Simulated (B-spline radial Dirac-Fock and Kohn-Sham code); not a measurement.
Atomic Lv. Level of theory: Dirac partial waves in the static Dirac–Fock field with Furness–McCarthy exchange, no polarisation or absorption; calculated with a B-spline radial code.

What should this plot look like? Differential cross section for elastic electron scattering and the Sherman function against angle at 14.5 keV, computed at the marked angles.

At 14.5 keV the cross section is 23.6 bohr²/sr at 5°, 0.0086 at 90° and 0.019 at 175°, with a minimum near 115°; among the marked angles the Sherman function is largest in size at 130° (−0.63), though it can peak far more sharply between them at a deep minimum; the integral is 3.74 bohr².

The result:

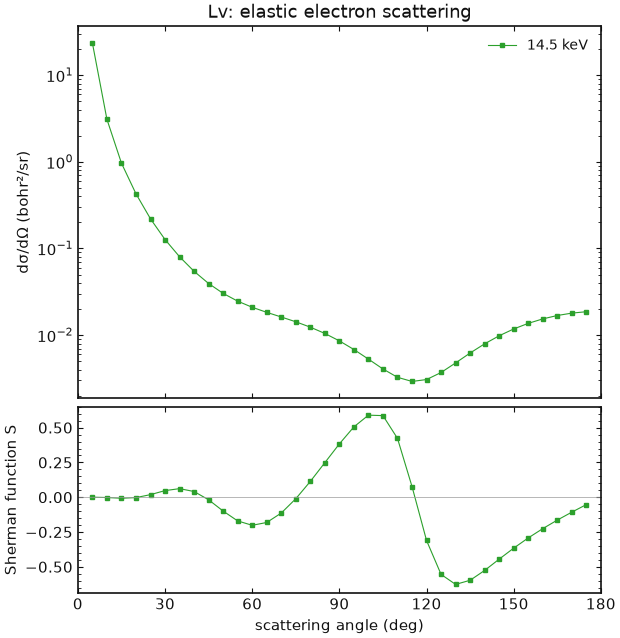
